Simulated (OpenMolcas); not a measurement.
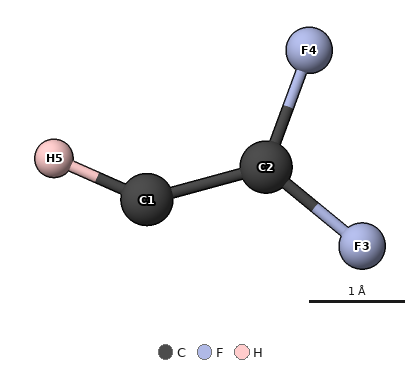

The starting structure (ball-and-stick view, seen on its broad side; atoms are numbered from 1 in the order of the input).

# C₂HF₂: geometry relaxation (part 1 of 4)

The run: geometry relaxation of C₂HF₂, multiplicity 2, SMILES [CH]=C(F)F. Method and program: CASSCF/ANO-RCC-VDZP, DKH2 (OpenMolcas 26.06).

The geometry comes from this level: PBE0-D4/def2-TZVP.

**The program's output**
```
--- Start Module: gateway ---

                                              &GATEWAY

                       available to each process: 1.9 GB of memory, 1 thread

++    Symmetry information:
      ---------------------

                    Character Table for C1

                             E
                    a        1  x, y, xy, Rz, z, xz, Ry, yz, Rx, I
--

++    Basis set information:
      ----------------------

      Basis set label: C.ANO-RCC...3S2P1D.

      Electronic valence basis set:
      ------------------
      Associated Effective Charge   6.000000 au
      Associated Actual Charge      6.000000 au
      Nuclear Model: Point charge

      Shell  nPrim  nBasis  Cartesian Spherical Contaminant
         s      14       3        X
         p       9       2        X
         d       4       1                 X

      Basis set label: F.ANO-RCC...3S2P1D.

      Electronic valence basis set:
      ------------------
      Associated Effective Charge   9.000000 au
      Associated Actual Charge      9.000000 au
      Nuclear Model: Point charge

      Shell  nPrim  nBasis  Cartesian Spherical Contaminant
         s      14       3        X
         p       9       2        X
         d       4       1                 X

      Basis set label: H.ANO-RCC...2S1P.

      Electronic valence basis set:
      ------------------
      Associated Effective Charge   1.000000 au
      Associated Actual Charge      1.000000 au
      Nuclear Model: Point charge

      Shell  nPrim  nBasis  Cartesian Spherical Contaminant
         s       8       2        X
         p       4       1        X
--

++    Molecular structure info:
      -------------------------

                    ************************************************
                    **** Cartesian Coordinates / bohr, angstrom ****
                    ************************************************

     Center  Label                x              y              z                     x              y              z
        1      C1              -0.053290       1.724753      -0.028157             -0.028200       0.912700      -0.014900
        2      C2               0.309159      -0.691829       0.235460              0.163600      -0.366100       0.124600
        3      F3               1.972496      -1.722863       1.762170              1.043800      -0.911700       0.932500
        4      F4              -0.930879      -2.481588      -0.983225             -0.492600      -1.313200      -0.520300
        5      H5              -1.203000       3.032066      -1.064672             -0.636600       1.604500      -0.563400

                    ***************************************
                    *    InterNuclear Distances / bohr    *
                    ***************************************

               1 C1            2 C2            3 F3            4 F4            5 H5
    1 C1       0.000000
    2 C2       2.457790        0.000000
    3 F3       4.381226        2.482048        0.000000
    4 F4       4.401775        2.495221        4.067240        0.000000
    5 H5       2.026144        4.224258        6.378413        5.520966        0.000000

                    *******************************************
                    *    InterNuclear Distances / angstrom    *
                    *******************************************

               1 C1            2 C2            3 F3            4 F4            5 H5
    1 C1       0.000000
    2 C2       1.300606        0.000000
    3 F3       2.318445        1.313443        0.000000
    4 F4       2.329319        1.320414        2.152291        0.000000
    5 H5       1.072189        2.235381        3.375311        2.921569        0.000000

                    **************************************
                    *    Valence Bond Angles / degree    *
                    **************************************
                          Atom centers                 Phi
                      2 C2       1 C1       5 H5       140.62
                      1 C1       2 C2       3 F3       124.98
                      1 C1       2 C2       4 F4       125.42
                      3 F3       2 C2       4 F4       109.60

           ***************************************************************
           *              Valence Dihedral Angles / degree               *
           ***************************************************************
                    Atom centers                       Phi1     Phi2     Theta
           3 F3       2 C2       1 C1       5 H5        124.98   140.62  -180.00
           4 F4       2 C2       1 C1       5 H5        125.42   140.62    -0.00
--

            Nuclear Potential Energy            109.97603990 au

--- Stop Module: gateway /rc=_RC_ALL_IS_WELL_ ---

>>> COPY step2.RasOrb step8.RasOrb

>>> EXPORT MOLCAS_MAXITER = 40

--- Start Module: seward ---

                                              &SEWARD

                       available to each process: 1.9 GB of memory, 1 thread

               SEWARD will generate:
                  Multipole Moment integrals up to order  2
                  Kinetic Energy integrals
                  Nuclear Attraction integrals (point charge)
                  One-Electron Hamiltonian integrals
                  Velocity integrals
                  Relativistic Douglas-Kroll-Hess integrals:
                    - Parametrization         : EXP
                    - DKH order of Hamiltonian: 2
                    - DKH order of Properties : 0
                         - multipole moment operators
                         - electric potential operators
                         - contact operators
                  Orbital angular momentum around (  0.3436  -1.0226   0.2573 )
                  Velocity quadrupole around (  0.3436  -1.0226   0.2573 )
                  Atomic mean-field integrals
                  Two-Electron Repulsion integrals

                   Integrals are discarded if absolute value <: 1.00E-14
                   Integral cutoff threshold is set to       <: 1.00E-16

            Nuclear Potential Energy            109.97603990 au

      Basis set specifications :
      Symmetry species         a
      Basis functions           61

--- Stop Module: seward /rc=_RC_ALL_IS_WELL_ ---
--- Module seward spent 3 seconds ---

--- Start Module: rasscf ---

                                              &RASSCF

                       available to each process: 1.9 GB of memory, 1 thread

      Header of the ONEINT file:
      --------------------------

      OrdInt status: non-squared

      Cartesian coordinates in angstrom:
      -----------------------------------------------------
      No.  Label        X            Y            Z
      -----------------------------------------------------
       1   C1        -0.02820000   0.91270000  -0.01490000
       2   C2         0.16360000  -0.36610000   0.12460000
       3   F3         1.04380000  -0.91170000   0.93250000
       4   F4        -0.49260000  -1.31320000  -0.52030000
       5   H5        -0.63660000   1.60450000  -0.56340000
      -----------------------------------------------------
      Nuclear repulsion energy =  109.97603990

++    Wave function specifications:
      -----------------------------

      Number of closed shell electrons          28
      Number of electrons in active shells       3
      Max number of holes in RAS1 space          0
      Max nr of electrons in RAS3 space          0
      Number of inactive orbitals               14
      Number of active orbitals                  3
      Number of secondary orbitals              44
      Spin quantum number                      0.5
      State symmetry                             1
--

++    Orbital specifications:
      -----------------------

      Symmetry species                           1
                                                 a
      Frozen orbitals                            0
      Inactive orbitals                         14
      Active orbitals                            3
      RAS1 orbitals                              0
      RAS2 orbitals                              3
      RAS3 orbitals                              0
      Secondary orbitals                        44
      Deleted orbitals                           0
      Number of basis functions                 61
--

++    CI expansion specifications:
      ----------------------------

      Number of CSFs                             8
      Number of determinants                     9
      Number of root(s) required                 1
      Root chosen for geometry opt.              1
      CI root used                               1

      highest root included in the CI            1
      max. size of the explicit Hamiltonian      8
--

++    Optimization specifications:
      ----------------------------

      RASSCF algorithm: Conventional
      Maximum number of macro iterations       200
      Maximum number of SX iterations          100
      Threshold for RASSCF energy            1.000E-08
      Threshold for max MO rotation          1.000E-01
      Threshold for max BLB element          1.000E-04
      Level shift parameter                  5.000E-01
      Make Quasi-Newton update
--

      The MO-coefficients are taken from the file:
      step8.RasOrb
      Title: RASSCF average (pseudo-natural) orbitals

      Total molecular charge    0.00

      ************************************************************************************************************************
      *                                            Wave function control section                                             *
      ************************************************************************************************************************

                                         RASSCF iterations: Energy and convergence statistics
                                         ----------------------------------------------------

          iter iter root      energy       change     param      element    value   shift minimum  type update hh:mm:ss
 Nr of preliminary CI iterations:   1
        1   1    3    1  -275.41768330    0.00E+00   3.80E-06    9  24 1  1.94E-06   0.22   0.00    SX    NO    0:00:00
        2   1    2    1  -275.41768330   -2.26E-11   1.67E-06    5  49 1  9.60E-07   0.22   0.00    SX    NO    0:00:00
        3   1    2    1  -275.41768330   -2.84E-12   8.54E-07    9  24 1  4.44E-07   0.22   0.00    SX    NO    0:00:00
        4   1    2    1  -275.41768330   -1.36E-12   4.31E-07   10  30 1  2.14E-07   0.22   0.00    SX    NO    0:00:00
      Convergence after  4 iterations
        5   1    2    1  -275.41768330   -1.71E-13   4.31E-07    9  24 1  1.01E-07   0.22   0.00    SX    NO    0:00:00

      ************************************************************************************************************************
                                                      Wave function printout:
                       occupation of active orbitals, and spin coupling of open shells (u,d: Spin up or down)
      ************************************************************************************************************************

      Note: transformation to natural orbitals
      has been made, which may change the order of the CSFs.

      printout of CI-coefficients larger than  0.05 for root  1
      energy=    -275.417683
      conf/sym  111     Coeff  Weight
             1  2u0  -0.97573 0.95206
             4  udu  -0.08556 0.00732
             8  0u2  -0.19540 0.03818

      Natural orbitals and occupation numbers for root  1
      sym 1:   1.913874   1.000000   0.086126

      ************************************************************************************************************************
      *                                                    Final results                                                     *
      ************************************************************************************************************************

++    Final optimization conditions:
      ------------------------------

      Average CI energy                            -275.41768330
      RASSCF energy for state  1                   -275.41768330
      Super-CI energy                                -0.00000000
      RASSCF energy change                           -0.00000000
      Max change in MO coefficients               6.415E-07
      Max non-diagonal density matrix element     4.307E-07
      Maximum BLB matrix element                  1.007E-07
      (orbital pair   9,  24 in symmetry   1)
      Norm of electronic gradient            4.401E-07
--

      Final state energy(ies):
      ------------------------

::    RASSCF root number  1 Total energy:   -275.41768330
      Von Neumann Entropy (Root   1) =  0.75616

      Mulliken population analysis for root number:  1
      -----------------------------------------------

++    Molecular charges:
      ------------------

      Mulliken charges per centre
      ---------------------------

                C1      C2      F3      F4      H5
      Total    6.0593  5.3225  9.2850  9.2949  1.0383

      N-E     -0.0593  0.6775 -0.2850 -0.2949 -0.0383

      Total electronic charge=   31.000000

      Total            charge=   -0.000000
--

      Expectation values of various properties for root number:  1
      -----------------------------------------------------------

++    Molecular properties:
      ---------------------

      Charge (e):
                      =   -0.0000
      Dipole Moment (debye):
      Origin of the operator (angstrom)=    0.1818   -0.5411    0.1362
                   X= -6.4839E-01               Y=  1.7746E+00               Z= -5.5192E-01           Total=  1.9683E+00
      Quadrupole Moment (debye*angstrom):
      Origin of the operator (angstrom)=    0.1818   -0.5411    0.1362
                  XX= -2.2115E+01              XY= -1.6051E+00              XZ= -5.3812E-01              YY= -1.9758E+01
                  YZ= -1.4467E+00              ZZ= -2.2145E+01
      In traceless form (debye*angstrom)
                  XX= -1.1636E+00              XY= -2.4077E+00              XZ= -8.0718E-01              YY=  2.3720E+00
                  YZ= -2.1700E+00              ZZ= -1.2084E+00
--

      Mulliken spin population analysis for root number:  1
      ---------------------------------------------------

++    Molecular charges:
      ------------------

      Mulliken spin population per centre
      ---------------------------

                C1      C2      F3      F4      H5
      Total    1.0197 -0.0508  0.0015  0.0118  0.0178

      Total electronic spin=    1.000000
--

      LoProp population analysis for root number:  1
      -----------------------------------------------

++    LoProp analysis:
      ----------------

++    Static properties:
      ------------------

      LoProp Charges per center

                   C1       C2       F3       F4       H5
      Nuclear      6.0000   6.0000   9.0000   9.0000   1.0000
      Electronic  -6.1748  -5.4177  -9.2791  -9.2877  -0.8408

      Total       -0.1748   0.5823  -0.2791  -0.2877   0.1592
--

      Natural Bond Order analysis for root number:  1

++    Natural Bond Order analysis
      ---------------------------
      Based on LoProp computed density
      -------------------------------------------------------------------------------------
      Atom A       Atom B       Bond Order
      -------------------------------------------------------------------------------------
      NBO located      0.998 non-bonded electrons on atom C1
      NBO located      0.999 non-bonded electrons on atom C2
      NBO located      1.000 non-bonded electrons on atom F3
      NBO located      1.000 non-bonded electrons on atom F4
      The remaining   12.896 electrons are to be considered as diffuse
--

--

      Average orbitals are written to the RASORB file
      Natural orbitals for root   1 are written to the RASORB.1 file
      Spin density orbitals for root   1 are written to the SPDORB.1 file

--- Stop Module: rasscf /rc=_RC_ALL_IS_WELL_ ---

--- Start Module: slapaf ---

                                              &SLAPAF

                       available to each process: 1.9 GB of memory, 1 thread

--- Stop Module: slapaf /rc=_RC_INVOKED_OTHER_MODULE_ ---

--- Start Module: alaska ---

                                              &ALASKA

                       available to each process: 1.9 GB of memory, 1 thread

                     Threshold for contributions to the gradient: 1.000E-07

                    ********************************************
                    * Symmetry Adapted Cartesian Displacements *
                    ********************************************

           Irreducible representation : a
           Basis function(s) of irrep: x, y, xy, Rz, z, xz, Ry, yz, Rx, I

 Basis Label        Type   Center Phase
   1   C1           x         1     1
   2   C1           y         1     1
   3   C1           z         1     1
   4   C2           x         2     1
   5   C2           y         2     1
   6   C2           z         2     1
   7   F3           x         3     1
   8   F3           y         3     1
   9   F3           z         3     1
  10   F4           x         4     1
  11   F4           y         4     1
  12   F4           z         4     1
  13   H5           x         5     1
  14   H5           y         5     1
  15   H5           z         5     1

                     No automatic utilization of translational and rotational invariance of the energy is employed.

 Conventional ERI gradients!

 **************************************************
 *              Molecular gradients               *
 **************************************************

  Irreducible representation: a
```

Cost: the OpenMolcas run behind this (5 atoms in its input) took 2.2 min on one thread of Intel Xeon 6975P-C (Granite Rapids). The command was `pymolcas step8.inp > step8.log`. The host was shared with other jobs.
